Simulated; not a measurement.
# GaN/AlN: short-period superlattices, part 5 of 6

How do the layer thicknesses change the gap of GaN/AlN? The crystals are GaN wurtzite(0001) and AlN wurtzite(0001), on a common net of side 3.175 Å (-1.4 % and +1.4 % against typed lattice constants near PBE's). Layer spacings come from each crystal relaxed along the normal on that net, and the joins take bond lengths estimated from both crystals. The stacks are then relaxed. The first steps treat the bulk crystals alone. PBEsol has lattice constants of its own, so the true strain differs.

PBEsol DFT, plane waves, PAW files (the session's first sound run).

So far. Step 10 (Band edges of the superlattice, atomic layers of each …): Between step 7 and this run (12 atoms and atomic layers of each crystal 4×8) the value for the gap on the k-mesh moves from 1.81 eV to 2.86 eV.

## (11) Minibands and complex bands along the stacking, atomic layers of each crystal 4×8

This step: PBEsol DFT, plane waves, PAW files; complex bands by layer matching along the plane's normal.

The whole cell is now the period, so open channels are minibands and Im kz is the decay through the stack.

input.yaml

```yaml
crystal:
  lattice:
    - [3.175, 0.0, 0.0]
    - [-1.5875, 2.749630657, 0.0]
    - [0.0, 0.0, 15.0326247504]
  atoms:
    - { symbol: "N", position: [0.3333333333, 0.6666666667, -0.0005742941] }
    - { symbol: Ga, position: [0.6666666667, 0.3333333333, 0.0414480592] }
    - { symbol: "N", position: [0.6666666667, 0.3333333333, 0.1721386864] }
    - { symbol: Ga, position: [0.3333333333, 0.6666666667, 0.2137731461] }
    - { symbol: "N", position: [0.3333333333, 0.6666666667, 0.3446969026] }
    - { symbol: Al, position: [0.6666666667, 0.3333333333, 0.3815199275] }
    - { symbol: "N", position: [0.6666666667, 0.3333333333, 0.5079952392] }
    - { symbol: Al, position: [0.3333333333, 0.6666666667, 0.5453622849] }
    - { symbol: "N", position: [0.3333333333, 0.6666666667, 0.6717610514] }
    - { symbol: Al, position: [0.6666666667, 0.3333333333, 0.7091149917] }
    - { symbol: "N", position: [0.6666666667, 0.3333333333, 0.8355197905] }
    - { symbol: Al, position: [0.3333333333, 0.6666666667, 0.8727861589] }
kpoints:
  mp_grid: { grid: [12, 12, 2] }
scf:
  occupations: { method: fixed }
  max_iter: 120
hamiltonian:
  xc: pbesol
output:
  eigenvalues: true
  transmission:
    leads: [[0, 0]]
    kpoints: [[0.0, 0.0], [0.5, 0.0]]
    e_range: [-1.5, 4.36]
    de: 0.08
```

On the command line:

```sh
$ dft run input.yaml --threads 4 --pin off --max-ram 10240MiB --backend cpu --events-out ev --progress --plain --runs-dir out
```

Numbers of over 12 decimals in the logs are rounded to 6 here.

What it wrote:

```text
[...]
Crystal: 12 atoms, lattice volume = 131.236 Å³
Basis set: ecut = 420 eV, 2559 PW (Γ)
Bands: 46, of which v1, the nominal top of the filled ones, is band 34 counted from 1 (33 counted from 0)
Symmetry: 6 space group operations
[...]
k-points: 38 of 288 (time reversal used)
[...]
SCF iter   1: F=—  HF=-11869.461801 eV  |F-HF|=—  |Δ(HF+E_count)|=         —  Δρ=1.10e-2  dr2=1.72e-1  ethr=1.77e-3  ⟨swp⟩=4.7  Hψ=6255  notcnv=0  defer=347
[...]
SCF iter   8: F=-11869.412165 eV  HF=-11869.412165 eV  |F-HF|=9.51e-10  |Δ(HF+E_count)|=   1.25e-8  Δρ=2.18e-6  dr2=5.22e-9  ethr=1.47e-10  ⟨swp⟩=2.9  Hψ=3376  notcnv=0
SCF 1 converged in 8 iterations: F = -11869.412165 eV  dr2 = 5.22e-9
[...]
transmission: 21 of 42 steps passed
transmission: 42 of 42 steps passed
SCF converged after 8 iterations
Free energy (F): -11869.412165 eV
[...]
Internal energy: -11869.412165 eV  (E = F + TS)
E sigma→0 (E₀):  -11869.412165 eV
Fermi energy:    7.959603 eV
[...]
--- Band table (eV; the first three rows and the last of 38) ---
  k-point 0: bands = [... 30 lower, 7.4823, 7.8719, 7.9596, 7.9596, 10.8203, 12.2707, 12.4454, 13.0449, ... 8 higher]
  k-point 1: bands = [... 30 lower, 7.4909, 7.4909, 7.9586, 7.9586, 11.1017, 11.7903, 12.5976, 13.2362, ... 8 higher]
  k-point 2: bands = [... 30 lower, 7.3838, 7.5504, 7.8255, 7.8823, 11.2762, 12.6237, 12.7212, 13.3592, ... 8 higher]
  k-point 37: bands = [... 30 lower, 5.7085, 5.7522, 6.8422, 6.8534, 13.0571, 13.3344, 14.7108, 14.7363, ... 8 higher]
--- Transmission ---
  basis      : 85 plane waves across, 21 finite elements along
  points     : 2, as listed
[...]
crystal 0  : N6Ga2Al4, at the sites [0, 0], period 15.0326 Å: whole cells are its period
[...]
channels       : 0.000000e0 a spin
[...]
slowest decay  : 0.2116 /Å at (0.0000, 0.0000)
```

Run time: 11 s. Hardware: 4 threads of Arm Neoverse V1, shared host; peak memory 0.5 GiB.

This step gave:

| Quantity | Value |
| --- | --- |
| decay constant at the filling level, zone centre | 0.2116 Å⁻¹ |
| decay constant at the filling level, slowest listed point | 0.2116 Å⁻¹ |

Lower lead, k parallel (0, 0); values up to 1.199 1/Å, a degenerate pair printed once or twice; energies at which all values exceed this have no row. Im kz of the slowest decaying states against energy, zero at the highest filled level on the SCF mesh:

```
energy (eV)  decay 1 (Å⁻¹)  decay 2 (Å⁻¹)  decay 3 (Å⁻¹)  decay 4 (Å⁻¹)
      -1.02          0.104              -              -              -
       0.02         0.0777          0.323              -              -
       0.98          0.201          0.820           1.16              -
       2.02          0.197          0.979           1.09              -
       2.98          0.820           1.02           1.13              -
       4.02          0.611           1.04              -              -
```

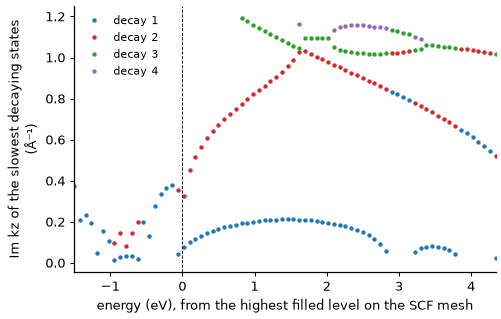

Im kz of the slowest decaying states, plotted against energy.

Lower lead, k parallel (0.5, 0); values up to 1.199 1/Å, a degenerate pair printed once or twice; energies at which all values exceed this have no row. Im kz of the slowest decaying states against energy, zero at the highest filled level on the SCF mesh:

```csv
energy (eV),decay 1 (Å⁻¹),decay 2 (Å⁻¹),decay 3 (Å⁻¹),decay 4 (Å⁻¹)
-1.500,0.00477,-,-,-
-1.020,0.178,-,-,-
-0.460,0.272,0.379,1.16,-
0.020,0.315,0.491,1.11,-
0.500,0.341,0.562,1.05,-
0.980,0.354,0.611,0.992,-
1.460,0.358,0.646,0.934,-
2.020,0.350,0.673,0.863,-
2.500,0.328,0.339,0.688,0.798
2.980,0.293,0.318,0.697,0.730
3.460,0.242,0.280,0.654,0.700
4.020,0.128,0.204,0.550,0.698
```

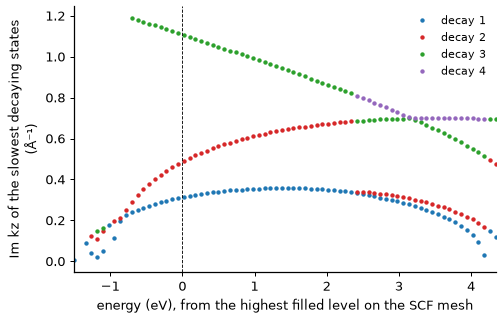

Im kz of the slowest decaying states against energy.

At the listed wavevectors the last open channel is at -0.14 eV and the next at +2.90 eV on the grid. At +1.46 eV, the grid energy nearest the filling level (the middle of the gap on the SCF mesh), the slowest state at the listed wavevectors decays with κ = 0.212 Å⁻¹, its amplitude falling by e over 4.7 Å.

## (12) Relaxing the interfaces, stack GaN 4 / AlN 16, atomic layers of each crystal 4×16

This step: PBEsol DFT, plane waves, PAW files.

System of this step: GaN (4) / AlN (16). The cell holds 20 atoms: 10 N, 2 Ga and 8 Al. Cell: a = 3.175 Å, b = 3.175 Å, c = 24.874 Å, α = 90.0°, β = 90.0°, γ = 120.0°. Regions: 0: GaN, 4 atoms (2 N and 2 Ga); 1: AlN, 16 atoms (8 N and 8 Al). The structure's axis is c.

The stack is relaxed at a fixed cell, since the spacings at the joins were only estimated. The total length stays as laid.

input.yaml

```yaml
crystal:
  lattice:
    - [3.175, 0.0, 0.0]
    - [-1.5875, 2.749630657, 0.0]
    - [0.0, 0.0, 24.8740379274]
  atoms:
    - { symbol: "N", position: [0.3333333333, 0.6666666667, 0.0] }
    - { symbol: Ga, position: [0.6666666667, 0.3333333333, 0.0258754475] }
    - { symbol: "N", position: [0.6666666667, 0.3333333333, 0.1043499971] }
    - { symbol: Ga, position: [0.3333333333, 0.6666666667, 0.1302254447] }
    - { symbol: "N", position: [0.3333333333, 0.6666666667, 0.2080409216] }
    - { symbol: Al, position: [0.6666666667, 0.3333333333, 0.2301990437] }
    - { symbol: "N", position: [0.6666666667, 0.3333333333, 0.3069534223] }
    - { symbol: Al, position: [0.3333333333, 0.6666666667, 0.3291115444] }
    - { symbol: "N", position: [0.3333333333, 0.6666666667, 0.4058659231] }
    - { symbol: Al, position: [0.6666666667, 0.3333333333, 0.4280240451] }
    - { symbol: "N", position: [0.6666666667, 0.3333333333, 0.5047784238] }
    - { symbol: Al, position: [0.3333333333, 0.6666666667, 0.5269365458] }
    - { symbol: "N", position: [0.3333333333, 0.6666666667, 0.6036909245] }
    - { symbol: Al, position: [0.6666666667, 0.3333333333, 0.6258490465] }
    - { symbol: "N", position: [0.6666666667, 0.3333333333, 0.7026034252] }
    - { symbol: Al, position: [0.3333333333, 0.6666666667, 0.7247615472] }
    - { symbol: "N", position: [0.3333333333, 0.6666666667, 0.8015159259] }
    - { symbol: Al, position: [0.6666666667, 0.3333333333, 0.8236740479] }
    - { symbol: "N", position: [0.6666666667, 0.3333333333, 0.9004284266] }
    - { symbol: Al, position: [0.3333333333, 0.6666666667, 0.9225865486] }
kpoints:
  mp_grid: { grid: [12, 12, 2] }
scf:
  occupations: { method: fixed }
  max_iter: 120
hamiltonian:
  xc: pbesol
output:
  eigenvalues: false
  forces: true
relax:
  f_tol: 0.02
  max_steps: 40
```

What it wrote:

```text
[...]
Crystal: 20 atoms, lattice volume = 217.152 Å³
Basis set: ecut = 420 eV, 4259 PW (Γ), exchange–correlation on 48×48×360 points (8 copies of the dense FFT grid, shifted against one another)
Bands: 70, of which v1, the nominal top of the filled ones, is band 50 counted from 1 (49 counted from 0)
Symmetry: 6 space group operations
[...]
k-points: 38 of 288 (time reversal used)
[...]
- { symbol: N, position: [0.333333, 0.666667, 0.603751] }
    - { symbol: Al, position: [0.666667, 0.333333, 0.626152] }
    - { symbol: N, position: [0.666667, 0.333333, 0.702687] }
    - { symbol: Al, position: [0.333333, 0.666667, 0.725087] }
    - { symbol: N, position: [0.333333, 0.666667, 0.801619] }
    - { symbol: Al, position: [0.666667, 0.333333, 0.824022] }
    - { symbol: N, position: [0.666667, 0.333333, 0.900554] }
    - { symbol: Al, position: [0.333333, 0.666667, 0.922899] }
[...]
[key lines of the parts left out:]
SCF converged after 4 iterations
Free energy (F): -15493.156626 eV
Fermi energy:    7.652467 eV
```

It took 33 s on 4 threads; peak memory 0.84 GiB; 2.1 min of CPU time.

Relaxation path:

| step | energy less that of the first step (eV) | largest force component (eV/Å) |
| --- | --- | --- |
| 1 | 0.0000 | 0.7146 |
| 2 | -0.0151 | 0.2990 |
| 3 | -0.0192 | 0.0134 |
| 4 | -0.0192 | 0.0134 |

The run keeps the 6 symmetry operations that it works with, so distortions that break them were not tested.

The atoms that moved most (Å):

```
atom     dx     dy      dz  length
 Ga4  0.000  0.000  -0.030   0.030
 Ga2  0.000  0.000  -0.026   0.026
  N1  0.000  0.000  -0.010   0.010
Al18  0.000  0.000   0.009   0.009
  N3  0.000  0.000  -0.009   0.009
Al16  0.000  0.000   0.008   0.008
Al20  0.000  0.000   0.008   0.008
Al14  0.000  0.000   0.008   0.008
```

The relaxed structure:

```xyz
20
Lattice="3.1750 0.0000 0.0000 -1.5875 2.7496 0.0000 0.0000 0.0000 24.8740" Properties=species:S:1:pos:R:3 pbc="T T T"
N     0.0000    1.8331   -0.0101
Ga    1.5875    0.9165    0.6181
N     1.5875    0.9165    2.5870
Ga    0.0000    1.8331    3.2094
N     0.0000    1.8331    5.1814
Al    1.5875    0.9165    5.7307
N     1.5875    0.9165    7.6353
Al    0.0000    1.8331    8.1926
N     0.0000    1.8331   10.0962
Al    1.5875    0.9165   10.6532
N     1.5875    0.9165   12.5568
Al    0.0000    1.8331   13.1140
N     0.0000    1.8331   15.0177
Al    1.5875    0.9165   15.5749
N     1.5875    0.9165   17.4787
Al    0.0000    1.8331   18.0358
N     0.0000    1.8331   19.9395
Al    1.5875    0.9165   20.4967
N     1.5875    0.9165   22.4004
Al    0.0000    1.8331   22.9562
```

The largest force component on a free atom ends at 0.013 eV/Å.

## (13) Band edges of the superlattice, atomic layers of each crystal 4×16

Another period, with its own band edges.

input.yaml

```yaml
crystal:
  lattice:
    - [3.175, 0.0, 0.0]
    - [-1.5875, 2.749630657, 0.0]
    - [0.0, 0.0, 24.8740379274]
  atoms:
    - { symbol: "N", position: [0.3333333333, 0.6666666667, -0.0004056857] }
    - { symbol: Ga, position: [0.6666666667, 0.3333333333, 0.0248483732] }
    - { symbol: "N", position: [0.6666666667, 0.3333333333, 0.1040025261] }
    - { symbol: Ga, position: [0.3333333333, 0.6666666667, 0.1290260006] }
    - { symbol: "N", position: [0.3333333333, 0.6666666667, 0.2083062275] }
    - { symbol: Al, position: [0.6666666667, 0.3333333333, 0.2303903604] }
    - { symbol: "N", position: [0.6666666667, 0.3333333333, 0.3069602147] }
    - { symbol: Al, position: [0.3333333333, 0.6666666667, 0.3293619507] }
    - { symbol: "N", position: [0.3333333333, 0.6666666667, 0.4058913156] }
    - { symbol: Al, position: [0.6666666667, 0.3333333333, 0.4282840285] }
    - { symbol: "N", position: [0.6666666667, 0.3333333333, 0.5048172329] }
    - { symbol: Al, position: [0.3333333333, 0.6666666667, 0.5272164891] }
    - { symbol: "N", position: [0.3333333333, 0.6666666667, 0.6037512288] }
    - { symbol: Al, position: [0.6666666667, 0.3333333333, 0.6261523482] }
    - { symbol: "N", position: [0.6666666667, 0.3333333333, 0.7026870345] }
    - { symbol: Al, position: [0.3333333333, 0.6666666667, 0.7250869968] }
    - { symbol: "N", position: [0.3333333333, 0.6666666667, 0.8016187392] }
    - { symbol: Al, position: [0.6666666667, 0.3333333333, 0.8240216302] }
    - { symbol: "N", position: [0.6666666667, 0.3333333333, 0.9005542292] }
    - { symbol: Al, position: [0.3333333333, 0.6666666667, 0.9228994108] }
kpoints:
  mp_grid: { grid: [12, 12, 2] }
  band_path: { path: [VBM, CBM], npoints: 24 }
scf:
  occupations: { method: fixed }
  max_iter: 120
hamiltonian:
  xc: pbesol
output:
  eigenvalues: true
  write_potential: true
  write_density: true
  volumetric_format: npy
```

What it wrote:

```text
[...]
Crystal: 20 atoms, lattice volume = 217.152 Å³
Basis set: ecut = 420 eV, 4259 PW (Γ)
Bands: 70, of which v1, the nominal top of the filled ones, is band 50 counted from 1 (49 counted from 0)
Symmetry: 6 space group operations
[...]
k-points: 38 of 288 (time reversal used)
[...]
--- Band table (eV; the first three rows and the last of 38) ---
  k-point 0: bands = [... 46 lower, 7.1735, 7.5225, 7.6524, 7.6524, 10.5880, 11.5064, 11.6610, 12.2425, ... 16 higher]
  k-point 1: bands = [... 46 lower, 7.1739, 7.3592, 7.6525, 7.6525, 10.6320, 11.2955, 11.9858, 12.1151, ... 16 higher]
  k-point 2: bands = [... 46 lower, 7.0906, 7.3192, 7.4922, 7.5742, 11.0144, 11.8489, 11.9995, 12.6072, ... 16 higher]
  k-point 37: bands = [... 46 lower, 6.0813, 6.1134, 6.5856, 6.5981, 12.4591, 12.6640, 13.4877, 13.6379, ... 16 higher]
[key lines of the parts left out:]
SCF converged after 8 iterations
Free energy (F): -15493.156604 eV
Fermi energy:    7.652477 eV
```

It took 66 s on 4 threads; peak memory 0.84 GiB; 4.3 min of CPU time.

The electronic bands at the labelled points (eV, zero at the Fermi level (highest filled level under fixed occupations); v1 is the highest filled band, c1 the lowest empty one):

```
point     v4     v3    v2    v1    c1    c2    c3    c4
  VBM  -0.48  -0.29  0.00  0.00  2.98  3.64  4.33  4.46
  CBM  -0.48  -0.13  0.00  0.00  2.94  3.85  4.01  4.59
```

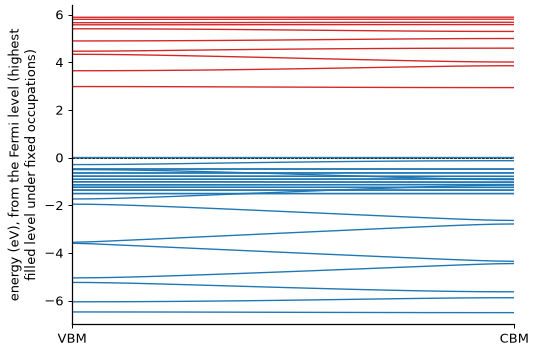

Electronic bands along the path; lines of filled and empty bands in two colours.

The searched edges give 2.94 eV, as on the mesh.

For the gap on the k-mesh, step 7 gave 1.81 eV; this run, with 20 atoms and atomic layers of each crystal 4×16, gives 2.94 eV.

## (14) Minibands and complex bands along the stacking, atomic layers of each crystal 4×16

This step: PBEsol DFT, plane waves, PAW files; complex bands by layer matching along the plane's normal.

The whole cell is now the period, so open channels are minibands and Im kz is the decay through the stack.

Edit input.yaml of step 13 so:

```diff
@@ -28,3 +28,2 @@
   mp_grid: { grid: [12, 12, 2] }
-  band_path: { path: [VBM, CBM], npoints: 24 }
 scf:
@@ -36,4 +35,6 @@
   eigenvalues: true
-  write_potential: true
-  write_density: true
-  volumetric_format: npy
+  transmission:
+    leads: [[0, 0]]
+    kpoints: [[0.0, 0.0], [0.5, 0.0]]
+    e_range: [-1.5, 4.44]
+    de: 0.08
```

What it wrote:

```text
[...]
Crystal: 20 atoms, lattice volume = 217.152 Å³
Basis set: ecut = 420 eV, 4259 PW (Γ)
Bands: 70, of which v1, the nominal top of the filled ones, is band 50 counted from 1 (49 counted from 0)
Symmetry: 6 space group operations
[...]
k-points: 38 of 288 (time reversal used)
[...]
k-point 2: bands = [... 46 lower, 7.0906, 7.3192, 7.4922, 7.5742, 11.0144, 11.8489, 11.9995, 12.6072, ... 16 higher]
  k-point 37: bands = [... 46 lower, 6.0813, 6.1134, 6.5856, 6.5981, 12.4591, 12.6640, 13.4877, 13.6379, ... 16 higher]
--- Transmission ---
  basis      : 85 plane waves across, 35 finite elements along
  points     : 2, as listed
[...]
channels       : 0.000000e0 a spin
[...]
slowest decay  : 0.2255 /Å at (0.0000, 0.0000)
[key lines of the parts left out:]
SCF converged after 8 iterations
Free energy (F): -15493.156604 eV
Fermi energy:    7.652477 eV
```

Run time: 24 s. Hardware: 4 threads; peak memory 0.84 GiB.

Lower lead, k parallel (0, 0); values up to 0.7245 1/Å, a degenerate pair printed once or twice; energies at which all values exceed this have no row. Im kz of the slowest decaying states against energy, zero at the highest filled level on the SCF mesh:

| energy (eV) | decay 1 (Å⁻¹) | decay 2 (Å⁻¹) |
| --- | --- | --- |
| -1.500 | 0.248 | - |
| -1.020 | 0.0199 | - |
| -0.460 | 0.0218 | 0.250 |
| 0.020 | 0.0948 | 0.462 |
| 0.500 | 0.176 | - |
| 0.980 | 0.212 | - |
| 1.460 | 0.225 | - |
| 2.020 | 0.215 | - |
| 2.500 | 0.177 | - |
| 2.980 | 0.00974 | - |
| 3.460 | 0.0813 | - |
| 4.020 | 0.633 | - |

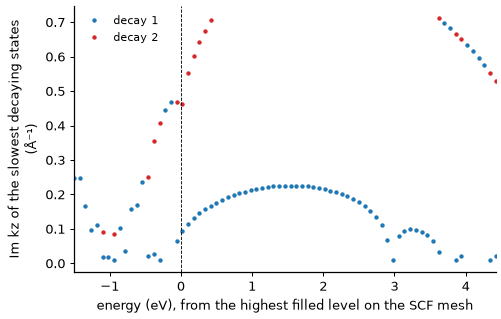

Im kz of the slowest decaying states against energy.

At the listed wavevectors the last open channel is at -0.14 eV and the next at +3.70 eV on the grid, wider than the gap, since narrow bands can fall between grid energies. At +1.46 eV, the grid energy nearest the filling level (the middle of the gap on the SCF mesh), the slowest state at the listed wavevectors decays with κ = 0.226 Å⁻¹, its amplitude falling by e over 4.4 Å.

[end of part 5 of 6]

[Logs are printed without paths, hosts, clocks, repeated set-up lines and the standing remarks that a program may print on its own settings, such as how far it seeks lower states.]

[Hosts, paths, dates, database ids (printed as entryN), source tags and the programs' standing remarks are cut or masked in the printed files.]
